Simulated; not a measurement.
# Bond angles in 80SiO₂–20Na₂O (mol %) glass

An 80SiO₂–20Na₂O (mol %) glass at 2.42 g/cm³. 120 atoms were held at 4000 K as a melt, then quenched to 300 K at 60 K/ps, with the pair potential of Pedone and co-workers (2006). After that cell and atoms were relaxed with PBE, which took the density from 2.38 to 2.42 g/cm³.

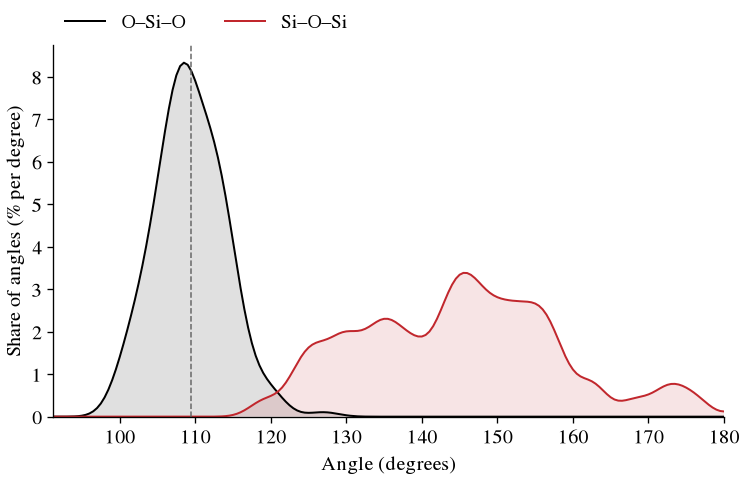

The O–Si–O angles average 109.4° with a standard deviation of 4.5°; every Si atom has four neighbours, and a regular tetrahedron has 109.5° (dashed). The Si–O–Si angles average 144.9° with a standard deviation of 13.2°. So the units are much alike, while the way they join varies: that is where the disorder of the network sits. The curves are smoothed by 2°.

Unless a measurement is named, the values are calculated.

The run (cell relaxation, PBE, Na2Si4O9, 120 atoms, k-mesh 1×1×1, cutoff 420 eV) took 2.8 min on 8 threads of Arm Neoverse V2, shared host.
